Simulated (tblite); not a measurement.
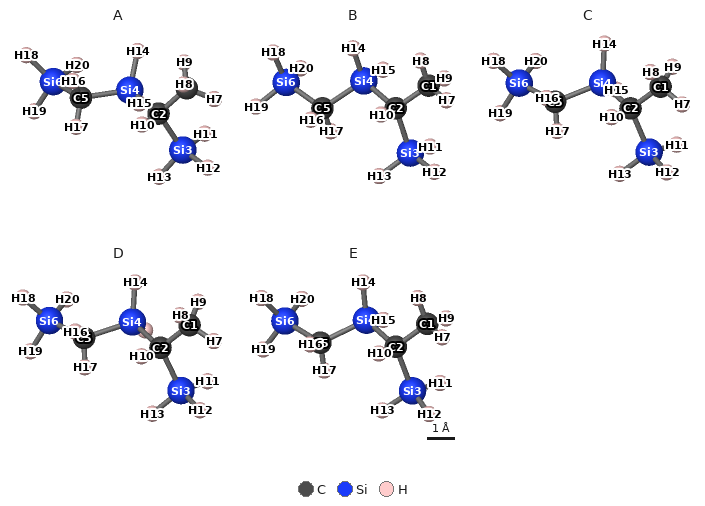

5 geometries from one relaxation of C₃H₁₄Si₃, in shuffled order. The picture is a ball-and-stick view, seen at a tilt.

Level of theory: GFN2-xTB geometry optimisation, gas phase in tblite 0.8.0. 

Question: Order the frames from highest to lowest energy.

Answer: A, D, C, E, B. They are steps 0, 60, 68, 94, 167, at +59.9 kJ/mol, +21.1 kJ/mol, +17.3 kJ/mol, +6.00 kJ/mol relative to the last. The atom that moves furthest after the best rigid fit is H16 (1.52 Å). Largest moves by element: H 1.52 Å, C 0.70 Å, Si 0.39 Å. Among the contacts that change: Si4–C5 1.849 → 1.897 Å, C2–Si3 1.860 → 1.904 Å, C2–Si4 1.871 → 1.908 Å, C1–H7 1.118 → 1.089 Å. Bond angles that change, for instance: H16–C5–H17 114.3° → 105.9°, Si3–C2–Si4 106.2° → 114.1°, Si3–C2–H10 111.2° → 107.0°. Among other motions, groups turn about C5–Si6 by about 65°, C1–C2 by about 55°, C2–Si4 by about 55°. After 167 geometry steps the energy has fallen by 59.9 kJ/mol.

The GFN2-xTB geometry optimisation behind this (20 atoms in its input) needed 2.5 s of wall time on one thread of Arm Neoverse N1, with a peak memory of 0.18 GiB. The host was shared, so the time is rough.
